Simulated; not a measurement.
# NiBi (zincblende): the equilibrium volume

Aim: the volume at which the pressure of NiBi (zincblende) vanishes. The cell was built by placing the elements on the sites of a structure type; the runs don't test whether it is the stable form.

Computed with an electronic-structure code (DFT PBE, scalar-relativistic, plane waves, PAW, unless a step's input says otherwise).

## Step 1: Starting point

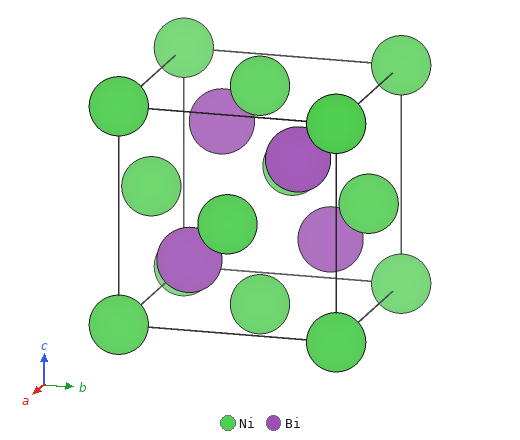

Start, viewed slightly off an axis; nickel green, bismuth purple. Atoms on the faces are drawn again on the opposite ones. The cell drawn here is the conventional one.

Structure file:

```xyz
2
Lattice="0.0000 2.7185 2.7185 2.7185 0.0000 2.7185 2.7185 2.7185 0.0000" Properties=species:S:1:pos:R:3 pbc="T T T"
Ni    0.0000    0.0000    0.0000
Bi    1.3592    1.3592    1.3592
```

The moments start at Ni 0.80 μB.

## Step 2: The first run

The input, input.yaml:

```yaml
crystal:
  lattice:
    - [0.0, 2.7184831508, 2.7184831508]
    - [2.7184831508, 0.0, 2.7184831508]
    - [2.7184831508, 2.7184831508, 0.0]
  atoms:
    - { symbol: Ni, position: [0.0, 0.0, 0.0], spin: 0.8 }
    - { symbol: Bi, position: [0.25, 0.25, 0.25] }
basis:
  ecutwfc: 420
  ecutrho_ratio: 4
kpoints:
  mp_grid: { grid: [12, 12, 12] }
hamiltonian:
  xc: pbe
scf:
  occupations: { method: gaussian, width: 0.05 }
output:
  forces: true
  stress: true
  eigenvalues: true
  populations: true
magnetization:
  spin_polarized: true
```

Command:

```sh
$ dft run input.yaml --threads 2 --pin off --max-ram 2662MiB --backend cpu --events-out ev --progress --plain --runs-dir out
```

The log of the run, cut to the lines that bear on the results:

```text
Warning: RAYON_NUM_THREADS=2 ignored (pool sized by the plan → 2); use --threads N
[...]
Pseudopotentials: kind: paw
Pseudopotential: Ni, paw, valence charge 18, recommended cutoff 420 eV (normal), Ni.paw
Pseudopotential: Bi, paw, valence charge 15, recommended cutoff 420 eV (normal), Bi.paw
Functional definition: PBE
[...]
Crystal: 2 atoms, lattice volume = 40.180 Å³
Basis set: ecut = 420 eV, 749 PW (Γ), exchange–correlation on 54×54×54 points (8 copies of the dense FFT grid, shifted against one another)
Bands: 21, of which v1, the nominal top of the filled ones, is band 17 counted from 1 (16 counted from 0)
Symmetry: 24 space group operations
Space group: F-43m (ITA 216), of the structure as read, at distance tolerance 3.4e-5 Å
Magnetic group: BNS 216.74 (UNI 1576), of the structure as read, at distance tolerance 3.4e-5 Å
k-points: 72 of 1728 (time reversal used)
[...]
Starting moments: Σ|m| = 0.8 μB on 1 of 2 sites
[...]
SCF iter   1: F=—  HF=-18231.933362 eV  |F-HF|=—  |Δ(HF+E_count)|=         —  Δρ=6.97e-2 (↑3.25e-2 ↓6.97e-2)  dr2=1.10e0  dr2_m=8.71e-1  M=0.131 μB ∫|m|=0.143 μB  β_m=0.30  ethr=3.10e-3  ⟨swp⟩=5.9  Hψ=13073  notcnv=0
[...]
spin=Collinear: Kerker preconditioning applied to the charge; magnetization (m = ρ↑ − ρ↓) channel mixes plain (no charge-response kernel on spin).
[...]
SCF iter  12: F=-18234.639748 eV  HF=-18234.639748 eV  |F-HF|=4.26e-9  |Δ(HF+E_count)|=   1.99e-9  Δρ=2.08e-6 (↑2.03e-6 ↓2.08e-6)  dr2=5.78e-9  dr2_m=3.14e-13  M=0.000 μB ∫|m|=0.000 μB  ethr=9.38e-11  ⟨swp⟩=5.3  Hψ=11184  notcnv=0
[...]
WARN: the starting moments were not kept: the SCF closed with an absolute magnetisation of 3.9e-7 μB, where they sum to 0.8 μB in size (1 site). That is at most 0.1 of that sum. Measured as dr2_m measures the in/out step, that magnetisation stands 1.3e-13 eV from none, at or under the [...]
SCF converged after 12 iterations
Magnetization: 0.0000 μB (16.5000 up, 16.5000 down)
Absolute magnetization: 0.0000 μB (∫|ρ↑−ρ↓|, with the PAW one-centre terms)
Spin contamination: 0.0000 ħ² per cell (⟨S²⟩ above its minimum at these occupations)
Per-site moments (μB) at R_I (Å): [(-1.595823603971015e-7, 0.9711386306955149), (2.9836296288778835e-8, 0.9711386306955149)]
Free energy (F): -18234.639748 eV
[...]
E sigma→0 (E₀):  -18234.638841 eV
Entropy (-TS):   -0.001813 eV (-0.906 meV/atom)
Fermi energy:    13.757261 eV
[...]
--- Forces (eV/Å), atoms counted from 1 ---
  atom   1  Ni    -0.00000000    -0.00000000     0.00000000
  atom   2  Bi    -0.00000000     0.00000000    -0.00000000
[...]
--- Stress (GPa, compression-positive) ---
       27.889702      -0.000000       0.000000
       -0.000000      27.889702      -0.000000
        0.000000      -0.000000      27.889702
  P = ⅓ Tr σ = 27.8897 GPa (278.897 kbar)
--- Band table (eV; the first three rows and the last of 144) ---
  k-point 0 ↑: bands = ["-89.4122", "-49.8608", "-49.8608", "-49.8608", "-8.9813", "-8.9813", "-8.9813", "-8.8760", "-8.8760", "0.5388", "10.6721", "10.6721", "10.6721", "11.8577", "11.8577", "18.4621", "18.4621", "18.4621", "19.2163", "21.0790", "21.0790"]
[...]
--- Löwdin populations: 2 sites ---
  site symbol       q [e]    m [muB]
     0     Ni     17.6837    -0.0000
     1     Bi     15.0976     0.0000
  spilling = 0.006627 (of n_electrons = 33.000000)
```

It took 10 s on 2 threads of Arm Neoverse V2, shared host; peak memory 0.43 GiB.

Read off: volume 20.090 Å³/atom, pressure 27.89 GPa, no gap, no moment left.

## Step 3: Next volume: 22.501 Å³/atom

The input, input.yaml:

```yaml
crystal:
  lattice:
    - [0.0, 2.8231415453, 2.8231415453]
    - [2.8231415453, 0.0, 2.8231415453]
    - [2.8231415453, 2.8231415453, 0.0]
  atoms:
    - { symbol: Ni, position: [0.0, 0.0, 0.0], spin: 0.05 }
    - { symbol: Bi, position: [0.25, 0.25, 0.25] }
basis:
  ecutwfc: 420
  ecutrho_ratio: 4
kpoints:
  mp_grid: { grid: [12, 12, 12] }
hamiltonian:
  xc: pbe
scf:
  occupations: { method: gaussian, width: 0.05 }
output:
  forces: true
  stress: true
  eigenvalues: true
  populations: true
magnetization:
  spin_polarized: true
```

Command:

```sh
$ dft run input.yaml --threads 2 --pin off --max-ram 2662MiB --backend cpu --events-out ev --progress --plain --runs-dir out
```

The log of the run, cut to the lines that bear on the results:

```text
Warning: RAYON_NUM_THREADS=2 ignored (pool sized by the plan → 2); use --threads N
[...]
[... 4 set-up lines as earlier in the session ...]
[...]
Crystal: 2 atoms, lattice volume = 45.002 Å³
Basis set: ecut = 420 eV, 893 PW (Γ), exchange–correlation on 54×54×54 points (8 copies of the dense FFT grid, shifted against one another)
Bands: 21, of which v1, the nominal top of the filled ones, is band 17 counted from 1 (16 counted from 0)
[... 1 set-up line as earlier in the session ...]
Space group: F-43m (ITA 216), of the structure as read, at distance tolerance 3.6e-5 Å
Magnetic group: BNS 216.74 (UNI 1576), of the structure as read, at distance tolerance 3.6e-5 Å
k-points: 72 of 1728 (time reversal used)
[...]
Starting moments: Σ|m| = 0.05 μB on 1 of 2 sites
[...]
WARN: the starting moments were not kept: the SCF closed with an absolute magnetisation of 1.4e-7 μB, where they sum to 0.05 μB in size (1 site). That is at most 0.1 of that sum. Measured as dr2_m measures the in/out step, that magnetisation stands 3.1e-14 eV from none, at or under the [...]
SCF converged after 13 iterations
Magnetization: -0.0000 μB (16.5000 up, 16.5000 down)
Absolute magnetization: 0.0000 μB (∫|ρ↑−ρ↓|, with the PAW one-centre terms)
Spin contamination: 0.0000 ħ² per cell (⟨S²⟩ above its minimum at these occupations)
Per-site moments (μB) at R_I (Å): [(-9.585319704088053e-8, 1.0085263223924859), (6.7012133725881685e-9, 1.0085263223924859)]
Free energy (F): -18235.212776 eV
[...]
E sigma→0 (E₀):  -18235.212102 eV
Entropy (-TS):   -0.001347 eV (-0.674 meV/atom)
Fermi energy:    11.764804 eV
[...]
--- Forces (eV/Å), atoms counted from 1 ---
  atom   1  Ni    -0.00000000    -0.00000000     0.00000000
  atom   2  Bi    -0.00000000     0.00000000    -0.00000000
[...]
--- Stress (GPa, compression-positive) ---
       11.709900       0.000000       0.000000
        0.000000      11.709900      -0.000000
       -0.000000      -0.000000      11.709900
  P = ⅓ Tr σ = 11.7099 GPa (117.099 kbar)
--- Band table (eV; the first three rows and the last of 144) ---
[... band rows left out ...]
[...]
--- Löwdin populations: 2 sites ---
  site symbol       q [e]    m [muB]
     0     Ni     17.6659    -0.0000
     1     Bi     15.1264     0.0000
  spilling = 0.006294 (of n_electrons = 33.000000)
```

It took 12 s on 2 threads of Arm Neoverse V2, shared host; peak memory 0.43 GiB.

This gives: volume 22.501 Å³/atom, pressure 11.71 GPa, no gap, no moment left.

## Step 4: Volume 25.201 Å³/atom

input.yaml: that of step 3 with these lines changed.

```diff
@@ -2,5 +2,5 @@
   lattice:
-    - [0.0, 2.8231415453, 2.8231415453]
-    - [2.8231415453, 0.0, 2.8231415453]
-    - [2.8231415453, 2.8231415453, 0.0]
+    - [0.0, 2.9318291645, 2.9318291645]
+    - [2.9318291645, 0.0, 2.9318291645]
+    - [2.9318291645, 2.9318291645, 0.0]
   atoms:
```

Command:

```sh
$ dft run input.yaml --threads 2 --pin off --max-ram 2662MiB --backend cpu --events-out ev --progress --plain --runs-dir out
```

The log of the run, cut to the lines that bear on the results:

```text
Warning: RAYON_NUM_THREADS=2 ignored (pool sized by the plan → 2); use --threads N
[...]
[... 4 set-up lines as earlier in the session ...]
[...]
Crystal: 2 atoms, lattice volume = 50.402 Å³
Basis set: ecut = 420 eV, 965 PW (Γ), exchange–correlation on 60×60×60 points (8 copies of the dense FFT grid, shifted against one another)
Bands: 21, of which v1, the nominal top of the filled ones, is band 17 counted from 1 (16 counted from 0)
[... 1 set-up line as earlier in the session ...]
Space group: F-43m (ITA 216), of the structure as read, at distance tolerance 3.7e-5 Å
Magnetic group: BNS 216.74 (UNI 1576), of the structure as read, at distance tolerance 3.7e-5 Å
k-points: 72 of 1728 (time reversal used)
[...]
Starting moments: Σ|m| = 0.05 μB on 1 of 2 sites
[...]
WARN: the starting moments were not kept: the SCF closed with an absolute magnetisation of 1.7e-7 μB, where they sum to 0.05 μB in size (1 site). That is at most 0.1 of that sum. Measured as dr2_m measures the in/out step, that magnetisation stands 4.6e-14 eV from none, at or under the [...]
SCF converged after 12 iterations
Magnetization: -0.0000 μB (16.5000 up, 16.5000 down)
Absolute magnetization: 0.0000 μB (∫|ρ↑−ρ↓|, with the PAW one-centre terms)
Spin contamination: 0.0000 ħ² per cell (⟨S²⟩ above its minimum at these occupations)
Per-site moments (μB) at R_I (Å): [(-1.2327088222233216e-7, 1.047353396105406), (1.1926966256877216e-8, 1.047353396105406)]
Free energy (F): -18235.419762 eV
[...]
E sigma→0 (E₀):  -18235.419117 eV
Entropy (-TS):   -0.001290 eV (-0.645 meV/atom)
Fermi energy:    10.004889 eV
[...]
--- Forces (eV/Å), atoms counted from 1 ---
  atom   1  Ni    -0.00000000    -0.00000000     0.00000000
  atom   2  Bi    -0.00000000     0.00000000     0.00000000
[...]
--- Stress (GPa, compression-positive) ---
        1.610046      -0.000000       0.000000
       -0.000000       1.610046      -0.000000
        0.000000      -0.000000       1.610046
  P = ⅓ Tr σ = 1.6100 GPa (16.100 kbar)
--- Band table (eV; the first three rows and the last of 144) ---
[... band rows left out ...]
[...]
--- Löwdin populations: 2 sites ---
  site symbol       q [e]    m [muB]
     0     Ni     17.6511    -0.0000
     1     Bi     15.1533     0.0000
  spilling = 0.005926 (of n_electrons = 33.000000)
```

Wall time 12 s (2 threads of Arm Neoverse V2, shared host); peak memory 0.45 GiB.

This gives: volume 25.201 Å³/atom, pressure 1.61 GPa, no gap, no moment left.

## Step 5: Next volume: 25.837 Å³/atom

input.yaml: that of step 4 with these lines changed.

```diff
@@ -2,5 +2,5 @@
   lattice:
-    - [0.0, 2.9318291645, 2.9318291645]
-    - [2.9318291645, 0.0, 2.9318291645]
-    - [2.9318291645, 2.9318291645, 0.0]
+    - [0.0, 2.9562768505, 2.9562768505]
+    - [2.9562768505, 0.0, 2.9562768505]
+    - [2.9562768505, 2.9562768505, 0.0]
   atoms:
```

Command:

```sh
$ dft run input.yaml --threads 2 --pin off --max-ram 2662MiB --backend cpu --events-out ev --progress --plain --runs-dir out
```

The log of the run, cut to the lines that bear on the results:

```text
Warning: RAYON_NUM_THREADS=2 ignored (pool sized by the plan → 2); use --threads N
[...]
[... 4 set-up lines as earlier in the session ...]
[...]
Crystal: 2 atoms, lattice volume = 51.673 Å³
Basis set: ecut = 420 eV, 965 PW (Γ), exchange–correlation on 60×60×60 points (8 copies of the dense FFT grid, shifted against one another)
Bands: 21, of which v1, the nominal top of the filled ones, is band 17 counted from 1 (16 counted from 0)
[... 2 set-up lines as earlier in the session ...]
Magnetic group: BNS 216.74 (UNI 1576), of the structure as read, at distance tolerance 3.7e-5 Å
k-points: 72 of 1728 (time reversal used)
[...]
Starting moments: Σ|m| = 0.05 μB on 1 of 2 sites
[...]
WARN: the starting moments were not kept: the SCF closed with an absolute magnetisation of 1.1e-6 μB, where they sum to 0.05 μB in size (1 site). That is at most 0.1 of that sum. Measured as dr2_m measures the in/out step, that magnetisation stands 1.9e-12 eV from none, at or under the [...]
SCF converged after 12 iterations
Magnetization: -0.0000 μB (16.5000 up, 16.5000 down)
Absolute magnetization: 0.0000 μB (∫|ρ↑−ρ↓|, with the PAW one-centre terms)
Spin contamination: 0.0000 ħ² per cell (⟨S²⟩ above its minimum at these occupations)
Per-site moments (μB) at R_I (Å): [(-7.061360922046518e-7, 1.0560869769255512), (5.633557975643005e-8, 1.0560869769255512)]
Free energy (F): -18235.426085 eV
[...]
E sigma→0 (E₀):  -18235.425326 eV
Entropy (-TS):   -0.001518 eV (-0.759 meV/atom)
Fermi energy:    9.642683 eV
[...]
--- Forces (eV/Å), atoms counted from 1 ---
  atom   1  Ni    -0.00000000    -0.00000000    -0.00000000
  atom   2  Bi    -0.00000000     0.00000000     0.00000000
[...]
--- Stress (GPa, compression-positive) ---
        0.020074       0.000000       0.000000
        0.000000       0.020074      -0.000000
        0.000000      -0.000000       0.020074
  P = ⅓ Tr σ = 0.0201 GPa (0.201 kbar)
--- Band table (eV; the first three rows and the last of 144) ---
[... band rows left out ...]
[...]
--- Löwdin populations: 2 sites ---
  site symbol       q [e]    m [muB]
     0     Ni     17.6490    -0.0000
     1     Bi     15.1581     0.0000
  spilling = 0.005845 (of n_electrons = 33.000000)
```

Run time: 12 s. Hardware: 2 threads of Arm Neoverse V2, shared host; peak memory 0.45 GiB.

In short: volume 25.837 Å³/atom, pressure 0.02 GPa, no gap, no moment left.

## Step 6: The way to zero pressure

```
step  level      mesh  relaxed  volume (Å³/atom)  pressure (GPa)
   2    PBE  12×12×12  nothing            20.090           27.89
   3    PBE  12×12×12  nothing            22.501           11.71
   4    PBE  12×12×12  nothing            25.201            1.61
   5    PBE  12×12×12  nothing            25.837            0.02
```

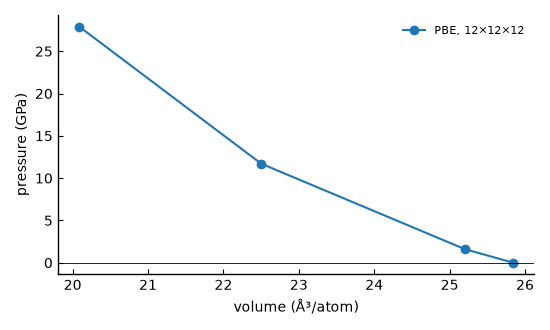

Pressure against volume, run by run.

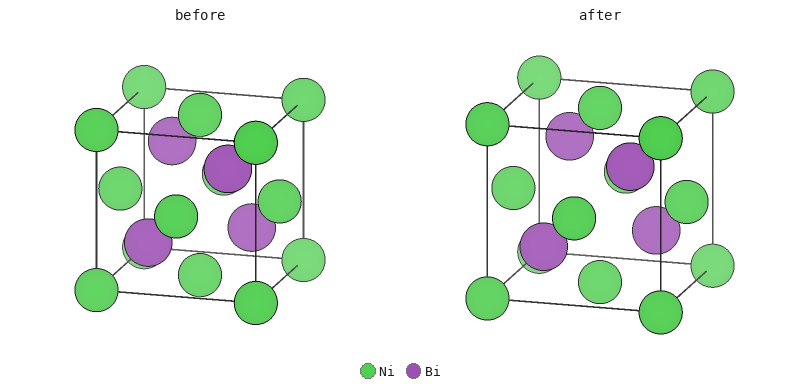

The structure before (left) and after (right), at one scale. Drawn in the start's conventional cell.

How the cell compares, before and after:

| cell as typed | before | after | change |
| --- | --- | --- | --- |
| a (Å) | 3.845 | 4.181 | +8.7 % |
| b (Å) | 3.845 | 4.181 | +8.7 % |
| c (Å) | 3.845 | 4.181 | +8.7 % |
| volume (Å³/atom) | 20.090 | 25.837 | +28.6 % |
| shortest distance (Å) | 2.354 | 2.560 | +8.7 % |
| space group | F-43m | F-43m | same |

## Step 7: What came out

| quantity | value |
| --- | --- |
| volume | 25.837 Å³/atom |
| pressure | 0.02 GPa |
| conventional cell | a = 5.913 Å, b = 5.913 Å, c = 5.913 Å, α = 90.00°, β = 90.00°, γ = 90.00° |
| gap on the mesh | none (metal) |

Over the 4 runs shown the cell moved from 20.09 to 25.84 Å³/atom, a change of +28.6 %, where the pressure is zero within 0.02 GPa. Spin–orbit coupling is left out, though the cell holds Bi; in elements this heavy it can shift levels and gaps by tenths of an eV. A run loses the moments it was seeded with; other starts can end magnetic.
